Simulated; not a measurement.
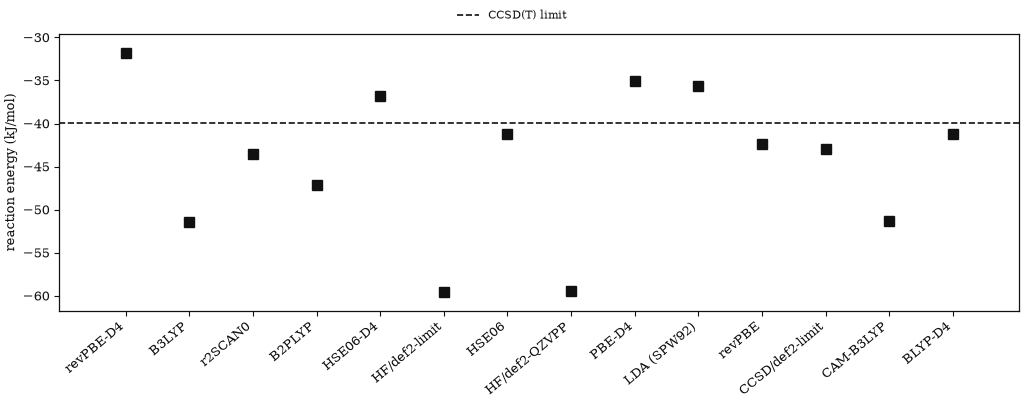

Electronic reaction energy of BSi₂NH₈ (BN([SiH3])[SiH3]) + BH₃O (BO) → BSiH₅O (BO[SiH3]) + BSiNH₆ (BN[SiH3]) (SMILES in brackets) at several levels (functionals in def2-TZVPP unless a basis is named), isolated molecules at PBE0-D4 triple-zeta geometries, minima by their frequencies, no zero-point or thermal terms. The line is frozen-core CCSD(T) at the basis limit (MP2 extrapolated from triple and quadruple zeta, plus CCSD(T) less MP2 in a smaller set). B2PLYP holds a correlation term that converges slowly with the basis, so part of the distance to the limit is basis error. No dispersion term is added to B3LYP, r2SCAN0, B2PLYP, HSE06, revPBE and CAM-B3LYP.

Question: What do zero-point energy and temperature add?

Answer: Zero-point change 0.5 kJ/mol; at 298.15 K and 1 bar the CCSD(T) limit plus thermal terms gives an enthalpy of reaction of −39.8 and a free energy of −41.5 kJ/mol (harmonic PBE0-D4 modes, ideal gas).

Question: Give the values.

Answer:
```tsv
level	kJ/mol	less CCSD(T) limit
revPBE-D4	−31.8	8.1
B3LYP	−51.4	−11.5
r2SCAN0	−43.5	−3.5
B2PLYP	−47.1	−7.1
HSE06-D4	−36.8	3.2
HF/def2-limit	−59.5	−19.5
HSE06	−41.2	−1.2
HF/def2-QZVPP	−59.4	−19.5
PBE-D4	−35.1	4.9
LDA (SPW92)	−35.6	4.3
revPBE	−42.3	−2.4
CCSD/def2-limit	−43.0	−3.0
CAM-B3LYP	−51.3	−11.3
BLYP-D4	−41.2	−1.3
CCSD(T) limit	−40.0	0.0
```
